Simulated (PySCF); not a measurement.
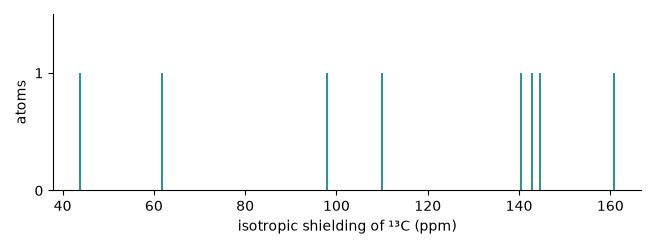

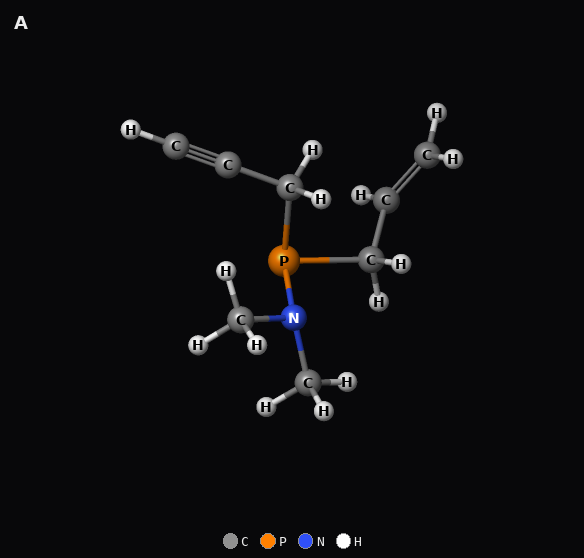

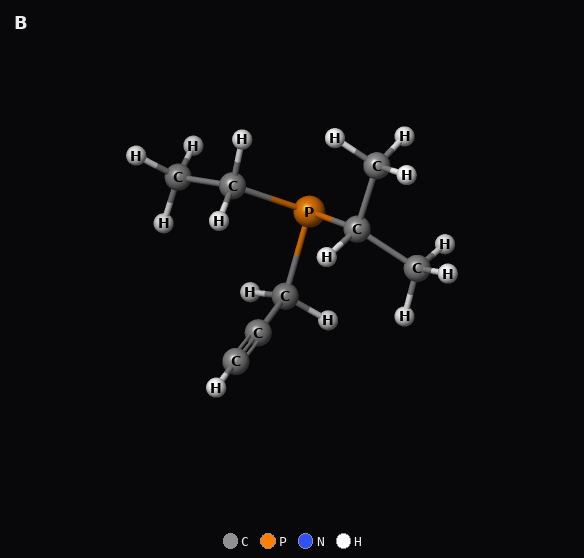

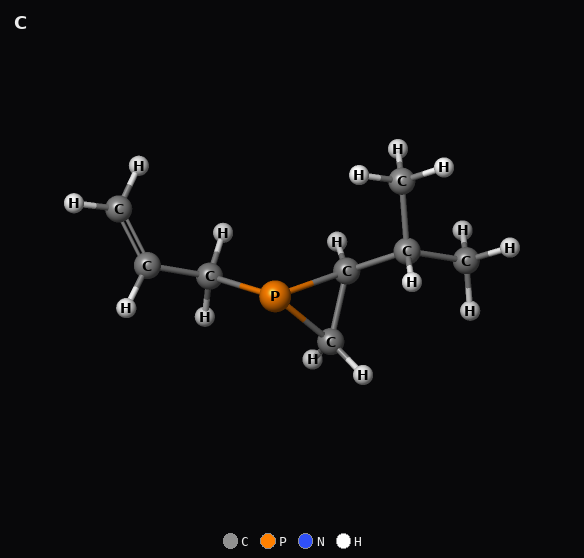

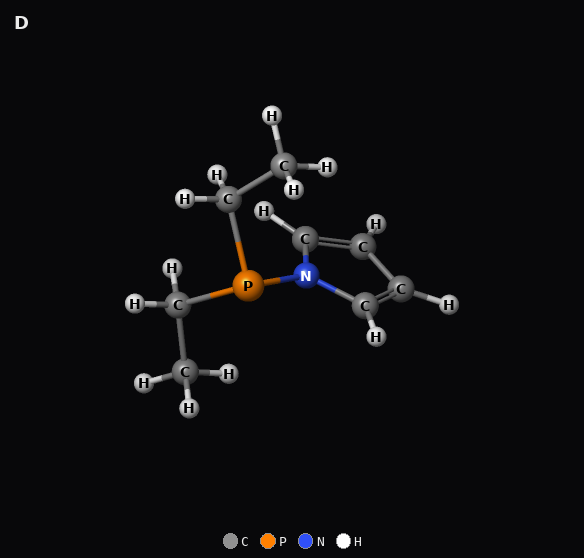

The sticks are computed shieldings of one of the molecules, for one fixed geometry (GFN2-xTB) with near-equal lines merged to their mean. Low shielding means a high chemical shift. Method: GIAO PBE0/pcSseg-1 NMR shielding, non-relativistic, gas phase (PySCF 2.14.0).

Question: Which molecule gives this pattern?

Answer: A, `C#CCP(CC=C)N(C)C`. Its 8 C atoms give lines at 43.8, 61.8, 97.9, 110.0, 140.4, 142.8, 144.6, 160.9 ppm.

The geometry is semi-empirical. Around P such bond lengths and angles can be off by a tenth of an ångström or more and by several degrees, and values that hang on the shape move with them.

Time and hardware: 4 timed runs behind this (PBE0/pcSseg-1 NMR shielding; inputs of 24 atoms) took 2.4 to 3.1 min of wall time each, on one thread (processor not recorded).
